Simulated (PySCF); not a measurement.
# C$_{2}$H$_{12}$N$_{2}$OSi$_{3}$: what the fields show

The calculation's input:

```
{"job": {"kind": "nmr", "xc": "PBE0", "basis": "pcSseg-1"}, "charge": 0, "multiplicity": 1}
O     -2.975500     0.767257     1.670642
Si    -2.200828     0.871534     0.243886
C     -2.211459    -0.706247    -0.827562
N     -0.843393    -1.176262    -0.945165
Si     0.417377    -0.052032    -0.655238
C      1.879576    -0.859973     0.230994
Si     3.111876     0.388061     0.931709
N     -0.491498     0.997184     0.383547
H     -2.716812     0.112604     2.315411
H     -2.877994     2.008348    -0.364618
H     -2.633336    -0.489550    -1.815779
H     -2.829291    -1.500296    -0.394687
H     -0.733658    -1.941848    -1.591040
H      0.880692     0.705231    -1.837321
H      2.391860    -1.506866    -0.478443
H      1.521965    -1.505360     1.031423
H      4.195589    -0.318726     1.626591
H      2.461973     1.284378     1.892959
H      3.693636     1.189558    -0.148168
H     -0.045925     1.743684     0.883587
```

Run with:

```sh
OMP_NUM_THREADS=1 python probes_run.py task.json out
```

Geometry: GFN2-xTB.

Method: PBE0/pcSseg-1, SCF density, gas phase, non-relativistic in PySCF.

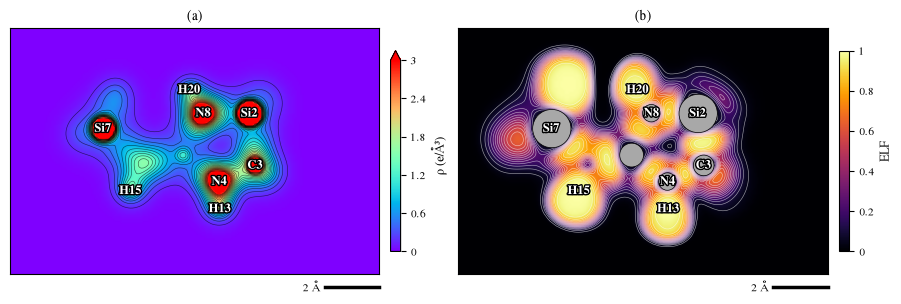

Figure 1. (a) total electron density; (b) electron localisation function on the plane of atoms Si2, C3 and N4. Grey discs cover the atomic cores in the ELF map.

Question: Describe what can be read from this map.

Answer: The section cuts through Si, C, N and H sites. C–N (1.45 Å): ρ is about 1.9 e/Å³ halfway; the ELF peaks at about 0.90 between the atoms, as expected for a covalent bond. Si–N (1.72 Å): the density is about 1.1 e/Å³ at the midpoint; the ELF peaks at about 0.90 between the atoms; a shared but strongly polarised pair. C–Si (1.91 Å): ρ is about 0.95 e/Å³ halfway; the ELF peaks at about 1 between the atoms, as expected for a shared electron pair. N–H (1.00 Å): the density is about 2.8 e/Å³ at the midpoint; the ELF climbs to about 1 towards the hydrogen, as it does in any bond to H; an ordinary covalent bond to hydrogen.

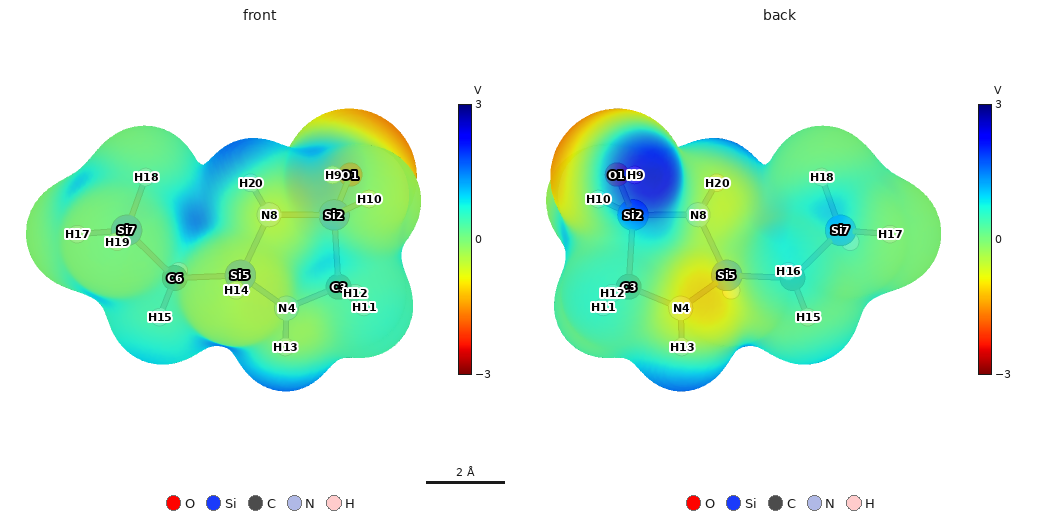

Figure 2. The electrostatic potential painted on the density surface at 0.002 e/bohr³, seen from the front and from behind; red is negative and blue positive.

Question: Describe the electrostatic potential map.

Answer: The most negative region (about −1.5 V, or −35 kcal/mol for a unit charge) lies over O1, the most positive (about +2.3 V, or +53 kcal/mol for a unit charge) over H9. O1 is a likely acceptor of a hydrogen bond.

Question: How polar is the molecule by this calculation?

Answer: Its dipole moment is 1.80 D.

The PBE0/pcSseg-1 NMR shielding run behind this (20 atoms in its input) took 94 s on one thread of Arm Neoverse N1, with a peak memory of 0.93 GiB. The host was shared with other jobs.
